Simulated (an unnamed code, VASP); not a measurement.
## Cross-check of HfS2 (1T-HfS2 monolayer) between VASP and the unnamed code

Wanted: the spread between two codes on one cell, functional and k mesh.

Calculated with the unnamed code; plane waves, with VASP 6.6.1 beside it; band structure at PBE with D3(BJ), single point at PBE with D3(BJ) and band structure at PBE with D3(BJ), spin-orbit coupling.

**1. The starting structure**

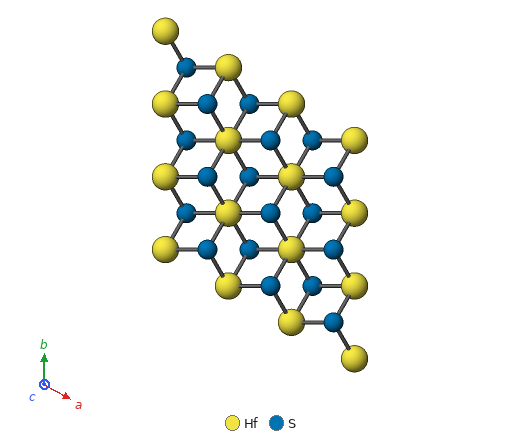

The starting structure, seen from above (hafnium yellow, sulfur blue). 3×3×1 cells are drawn. Some periodic images of atoms are drawn too.

The cell holds 3 atoms: 1 Hf and 2 S. Cell: a = 3.602 Å, b = 3.602 Å, c = 22.000 Å, α = 90.0°, β = 90.0°, γ = 120.0°. Vacuum lies along c.

**2. The unnamed code: band structure, PBE with D3(BJ)**

The unnamed code runs on its default PAW (the set named soft_2) files.

The same path points are solved in both programs, so levels can be compared one by one.

The input, input.yaml:

```yaml
crystal:
  lattice:
    - [3.6019805965, 0.0, 0.0]
    - [-1.8009902983, 3.1194067006, 0.0]
    - [0.0, 0.0, 22.0]
  atoms:
    - { symbol: Hf, position: [0.0, 0.0, 0.5] }
    - { symbol: S, position: [0.3333333333, 0.6666666667, 0.4338716141] }
    - { symbol: S, position: [0.6666666667, 0.3333333333, 0.5661283859] }
hamiltonian:
  xc: pbe
  pseudopotentials: { kind: paw }
  dispersion: d3bj
kpoints:
  mp_grid: { grid: [12, 12, 1] }
  band_path:
    path:
      - [0.0, 0.0, 0.0]
      - [0.03846, 0.0, 0.0]
      - [0.07692, 0.0, 0.0]
      - [0.15385, 0.0, 0.0]
      - [0.19231, 0.0, 0.0]
      - [0.26923, 0.0, 0.0]
      - [0.30769, 0.0, 0.0]
      - [0.34615, 0.0, 0.0]
      - [0.42308, 0.0, 0.0]
      - [0.46154, 0.0, 0.0]
      - [0.5, 0.0, 0.0]
      - [0.48718, 0.02564, 0.0]
      - [0.47436, 0.05128, 0.0]
      - [0.44872, 0.10256, 0.0]
      - [0.4359, 0.12821, 0.0]
      - [0.41026, 0.17949, 0.0]
      - [0.39744, 0.20513, 0.0]
      - [0.37179, 0.25641, 0.0]
      - [0.35897, 0.28205, 0.0]
      - [0.34615, 0.30769, 0.0]
      - [0.33333, 0.33333, 0.0]
      - [0.30769, 0.30769, 0.0]
      - [0.25641, 0.25641, 0.0]
      - [0.23077, 0.23077, 0.0]
      - [0.20513, 0.20513, 0.0]
      - [0.15385, 0.15385, 0.0]
      - [0.12821, 0.12821, 0.0]
      - [0.07692, 0.07692, 0.0]
      - [0.05128, 0.05128, 0.0]
      - [0.0, 0.0, 0.0]
    npoints: 1
scf:
  occupations: { method: gaussian, width: 0.03 }
  n_extra_bands: 7
efield:
  axis: 3
  dipole_correction: true
  ramp_width: 0.04
output:
  forces: true
  eigenvalues: true
  write_density: true
  write_potential: true
  elf: true
  volumetric_format: npy
```

Command:

```
$ dft run input.yaml --threads 2 --pin off --max-ram 4608MiB --backend cpu --events-out ev --progress --plain --runs-dir out
```

Numbers of over 12 decimals in the logs are rounded to 6 here.

The program printed:

```text
scf.n_extra_bands = 7 over 19 filled bands (N_el = 38.0): the run solves 26 bands
Engine: dft, aarch64-unknown-linux-gnu
Pseudopotentials: kind: paw
Pseudopotential: Hf, paw, valence charge 26, recommended cutoff 420 eV (normal), Hf.paw
Pseudopotential: S, paw, valence charge 6, recommended cutoff 420 eV (normal), S.paw
Functional definition: PBE
  parameter kappa = 0.804
  parameter beta = 0.066725
  exchange = pbe_x(kappa = kappa, mu = beta*pi^2/3)
  correlation = pbe_c(beta = beta)
Crystal: 3 atoms, lattice volume = 247.193 Å³
Basis set: ecut = 420 eV, 4765 PW (Γ), exchange–correlation on 50×50×300 points (8 copies of the dense FFT grid, shifted against one another)
Bands: 26, of which v1, the nominal top of the filled ones, is band 19 counted from 1 (18 counted from 0)
Symmetry: 6 space group operations
k-points: 19 of 144 (time reversal used)
Non-local potential: Hf, projectors of the file, l = 0: 3, l = 1: 2, l = 2: 2, l = 3: 3
Non-local potential: S, projectors of the file, l = 0: 2, l = 1: 2, l = 2: 2
PAW form: soft (Blöchl's): semilocal exchange-correlation on the pseudo side does not see the compensation charge
PAW one-centre angular grid: Hf, 590 points (default); XC on 64 Gauss nodes
PAW one-centre angular grid: S, 110 points (default); XC on 64 Gauss nodes
Initial density: superposition of atomic densities (neutral atoms: chi_scale 0, normalization atom), corrected by the library's trained network
Initial wavefunctions: pseudopotential atomic-orbital guess
Functional: x = pbe(κ = 0.804, μ = 0.219515), c = pbe(β = 0.066725)
SCF iter   1: F=—  HF=-17530.882455 eV  |F-HF|=—  |Δ(HF+E_count)|=         —  Δρ=8.42e-4  dr2=2.95e-3  ethr=1.77e-3  p=0.000 e·Å  D=2.06e-14 V/Å  ΔV_dip=-0.00 eV  dr2_dipole=7.04e-9  V_vac-E_F(+/−)=5.64/5.64 eV  ⟨swp⟩=8.2  Hψ=2681  notcnv=0  defer=2
efield: sawtooth ramp at fractional position 0.9800 (placed from the atoms, in the widest stretch of the axis that holds none; the zero of the levels goes with the place), width 0.0400; the density the first Hamiltonian is built on has a dipole p = 0.000 e·Å; the dipole correction subtracts the counter field D = 2.06e-14 V/Å, which shifts the + side's vacuum level by -0.00 eV against the − side's; the planar-averaged density in the ramp window peaks in size at 2.7e-6 e/Å³
preconditioner: auto → none  [insulator: Δε(μ)=1.163 eV  Ē_g=13.066 eV  σ=0.030 eV  W_gap=1.00  n_scr=12 (ndim 8)  ℏωp=12.9 eV  f_vac=0.716  D(μ)=0.00/eV (n_scr^D=0)  ε∞_Penn≈2.0]
SCF iter   2: F=—  HF=-17530.882935 eV  |F-HF|=—  |Δ(HF+E_count)|=   4.80e-4  Δρ=6.15e-4  dr2=2.45e-3  ethr=7.76e-6  p=0.000 e·Å  D=5.08e-5 V/Å  ΔV_dip=-0.00 eV  dr2_dipole=1.06e-7  V_vac-E_F(+/−)=5.74/5.74 eV  ⟨swp⟩=2.7  Hψ=1187  notcnv=0  defer=42
SCF iter   3: F=—  HF=-17530.882643 eV  |F-HF|=—  |Δ(HF+E_count)|=   2.92e-4  Δρ=3.07e-4  dr2=2.27e-4  ethr=6.46e-6  p=-0.000 e·Å  D=-5.75e-5 V/Å  ΔV_dip=0.00 eV  dr2_dipole=1.71e-7  V_vac-E_F(+/−)=5.70/5.70 eV  ⟨swp⟩=2.0  Hψ=585  notcnv=0  defer=42
SCF iter   4: F=—  HF=-17530.882940 eV  |F-HF|=—  |Δ(HF+E_count)|=   2.97e-4  Δρ=1.43e-4  dr2=2.86e-5  ethr=5.96e-7  p=0.000 e·Å  D=1.49e-4 V/Å  ΔV_dip=-0.00 eV  dr2_dipole=1.06e-6  V_vac-E_F(+/−)=5.71/5.71 eV  ⟨swp⟩=2.1  Hψ=640  notcnv=0  defer=42
SCF iter   5: F=—  HF=-17530.883259 eV  |F-HF|=—  |Δ(HF+E_count)|=   3.19e-4  Δρ=6.82e-5  dr2=8.58e-5  ethr=7.54e-8  p=-0.001 e·Å  D=-6.40e-4 V/Å  ΔV_dip=0.01 eV  dr2_dipole=1.98e-5  V_vac-E_F(+/−)=5.72/5.71 eV  ⟨swp⟩=3.3  Hψ=881  notcnv=0  defer=42
SCF iter   6: F=—  HF=-17530.883261 eV  |F-HF|=—  |Δ(HF+E_count)|=   1.93e-6  Δρ=2.08e-5  dr2=1.40e-6  ethr=7.54e-8  p=0.000 e·Å  D=3.57e-5 V/Å  ΔV_dip=-0.00 eV  dr2_dipole=6.25e-8  V_vac-E_F(+/−)=5.72/5.72 eV  ⟨swp⟩=2.0  Hψ=557  notcnv=0  defer=42
SCF iter   7: F=-17530.883265 eV  HF=-17530.883265 eV  |F-HF|=3.62e-7  |Δ(HF+E_count)|=   3.48e-6  Δρ=6.38e-6  dr2=6.07e-8  ethr=2.63e-10  p=0.000 e·Å  D=2.18e-7 V/Å  ΔV_dip=-0.00 eV  dr2_dipole=4.30e-11  V_vac-E_F(+/−)=5.72/5.72 eV  ⟨swp⟩=16.6  Hψ=4626  notcnv=0
SCF 1 converged in 7 iterations: F = -17530.883265 eV  dr2 = 6.07e-8
  greatest PAW one-centre occupation: 0.999 electrons in one spin orbital (limit 2), on the Hf atom at site 0 (counted from 0), in its partial waves of l = 0
NSCF: frozen V_eff on 30 k-points
efield: sawtooth ramp at fractional position 0.9800 (kept from the solve that this one continues, or follows in the run), width 0.0400; the density the first Hamiltonian is built on has a dipole p = 0.000 e·Å; the dipole correction subtracts the counter field D = 2.18e-7 V/Å, which shifts the + side's vacuum level by -0.00 eV against the − side's; the planar-averaged density in the ramp window peaks in size at 5.0e-8 e/Å³
WARN: The input density's exchange-correlation potential varies sharply where the density is thin. Do not read a vacuum level from v_tot or v_xc, or from such a field of the output density. On a cell that repeats whose density bears no net charge and no dipole along the vacuum's axis use v_es (v_loc + v_h of the components); under efield.dipole_correction with no amplitude use v_es + v_field, which holds any external [...]
SCF converged after 7 iterations
Free energy (F): -17530.883265 eV
Harris-Foulkes:  -17530.883265 eV  (|F-HF|=3.62e-7)
Internal energy: -17530.883265 eV  (E = F + TS)
E sigma→0 (E₀):  -17530.883265 eV
Fermi energy:    -1.583771 eV
Dipole field:    D = -0.000008 V/Å  (p = -0.000011 e·Å, saw-weighted, corrected)
Work function:   Φ+ = 5.7172 eV   Φ− = 5.7170 eV
Levels:          The Fermi level and band energies are counted from a zero that moves with the ramp; work functions are not
--- Per-component energies (eV) ---
  E_band       = -631.367908
  E_kinetic    = 634.856581
  E_local      = -37043.844648  (includes V_loc(G=0)·N_el)
  E_nonlocal   = -1186.772932
  E_hartree    = 17995.231246
  E_xc         = -494.218194
  E_vxc        = -440.914157  (∫ρ·V_xc dr)
  E_paw        = -8127.557431  (= ΣΔE_a)
  E_vpaw       = 1414.855954  (= ΣTr[D̂ρ^β])
  E_aug_tail   = 0.000002  (compensation charges beyond the density's cutoff)
  E_efield     = 0.000000  (sawtooth field / dipole correction)
  E_vefield    = 0.000000  (∫n·V_field dr)
  E_ewald      = 10692.114940
  E_disp       = -0.692829  (pairwise vdW)
  E_smearing   = -0.000000  (= −TS)
  E_closure    = -0.000000  (closes the sum)
  Σ components = -17530.883265   (vs F -17530.883265, Δ=0.00e0)
--- Forces (eV/Å), atoms counted from 1 ---
  atom   1  Hf    -0.00000000    -0.00000000    -0.00001876
  atom   2  S      0.00000000    -0.00000000    -0.09724282
  atom   3  S     -0.00000000     0.00000000     0.09725430
  max |Σ_I F_I| component: 7.28e-6 eV/Å
--- Band table (eV; the first three rows and the last of 19) ---
  k-point 0: bands = [... 15 lower, -4.8191, -3.1390, -2.1715, -2.1715, -0.1219, -0.1219, 0.5788, 3.1441, ... 3 higher]
  k-point 1: bands = [... 15 lower, -4.7761, -2.9607, -2.6963, -2.3793, -0.0984, 0.1381, 0.7370, 3.0794, ... 3 higher]
  k-point 2: bands = [... 15 lower, -4.6719, -3.7208, -2.7700, -2.7241, -0.2720, 0.6689, 1.1073, 2.7226, ... 3 higher]
  k-point 18: bands = [... 15 lower, -5.6888, -4.1130, -4.1130, -4.0249, 0.6628, 1.4489, 1.4489, 3.7951, ... 3 higher]
```

Elapsed: 10 s, on 2 threads of Arm Neoverse V1, shared host; peak memory 0.48 GiB.

In the SCF lines HF is the Harris–Foulkes energy and dr2 the Hartree energy of the density residual, in eV; the loop may stop once dr2 is under the threshold and the program's other checks hold. Hψ counts applications of the Hamiltonian.

(Continued in part 2 of 3.)

[Lines on the potential files, build, host, timing and source positions are cut from VASP's logs without a mark.]

[Logs are printed without paths, hosts, clocks, repeated set-up lines and the standing remarks that a program may print on its own settings, such as how far it seeks lower states.]

[Hosts, paths, dates, database ids (printed as entryN), source tags and the programs' standing remarks are cut or masked in the printed files.]
